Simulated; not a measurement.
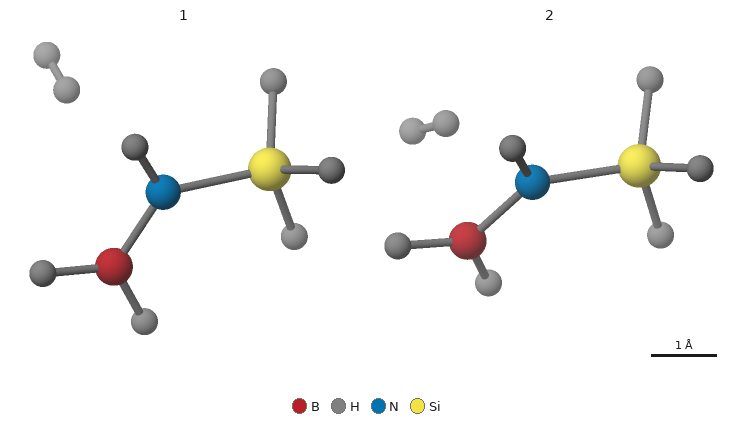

Two geometries of BSiNH8, drawn at one scale. One is the start of a relaxation, the other its converged end. The picture is a ball-and-stick view, seen from a free direction.

The calculation used RKS BLYP-D4/6-31G*. (no spin polarisation; force threshold 0.03 eV/Å; at most 50 steps)

Which geometry has the lower energy?

Answer. Structure 1 is the relaxed one. The run was meant to prepare an end point of a later path (reaction) calculation, from a guessed geometry; whether the relaxed structure still is that end point isn't judged here. The atom that moves furthest after the best rigid fit is an H atom (1.21 Å). By element the largest moves are H 1.21 Å, B 0.53 Å, N 0.17 Å, Si 0.08 Å. Among the contacts that change: B–N 1.484 → 1.416 Å, H–H 0.711 → 0.749 Å, N–Si 1.764 → 1.775 Å, B–H 1.199 → 1.203 Å. Among other motions, groups turn about N–Si by about 20°. The energy falls by 8.27 kcal/mol in 17 accepted moves (19 points after the start). The largest force component goes from 1.8 to 0.019 eV/Å. The line search rejected the trial steps at points 7, 12 of the run, counted from 0. The forces were under the threshold at step 6 (counted from 0), but the run went on from there.

Time and hardware: the BLYP-D4/6-31G* relaxation behind this (11 atoms in its input) took 53 s of wall time on one thread of Intel Xeon Platinum 8259CL (Skylake/Cascade Lake), with a peak memory of 0.16 GiB. Command: `dft run input.yaml --threads 1 --pin off --max-ram 2048MiB --backend cpu --events-out ev --progress --plain --runs-dir out`. The host was shared, and the program was a development build.
